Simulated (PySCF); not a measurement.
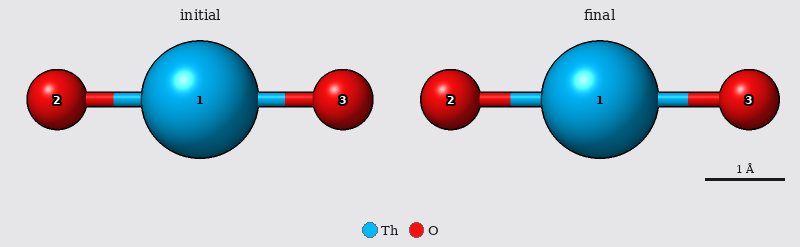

The structure of ThO$_{2}$ before (left) and after (right) a relaxation, at one scale.

Style: ball-and-stick. Shown face on.

Level of theory: PySCF 2.14.0, RKS BP86, Th Stuttgart RSC 1997 with ECP60, O def2-SVP; non-relativistic Hamiltonian with scalar-relativistic core potentials; density fitting.

The input:
```
mol = gto.M(atom='''
Th     0.00000     0.00000     0.00000
O      0.00000     0.00000     1.82480
O      0.00000     0.00000    -1.82480''',
    basis={'Th': 'Stuttgart RSC 1997', 'O': 'def2-SVP'},
    ecp={'Th': 'Stuttgart RSC 1997'},
    charge=0, spin=0)
mf = dft.RKS(mol, xc='B88,P86')
mf.grids.atom_grid = (50, 194)  # f atoms: at least (60, 302), unpruned
mf = mf.density_fit()  # Th AutoAux, O def2-universal-JKFIT
mf.conv_tol = 1e-08; mf.max_cycle = 55
mf.kernel(dm0)
# quasi-Newton relaxation in Cartesian coordinates to a largest gradient under 0.00045 Eh/bohr, steps kept in the point group
```

Launched with:
```bash
OMP_NUM_THREADS=2 python run.py
```

Describe what moved and what it gained.

Answer. The energy falls by 23.4 kJ/mol in 3 geometry steps. Largest force component: 3.2 eV/Å at the start, 0.00035 eV/Å at the end. The largest moves after the best rigid fit, 0.081 Å, are those of O2 and O3. Th stays in place. Some distances before and after: Th1–O2 1.825 → 1.905 Å. The run took 17 s on 2 threads of AMD EPYC 9R14 (Zen 4), on a shared host, peak memory 0.59 GiB.
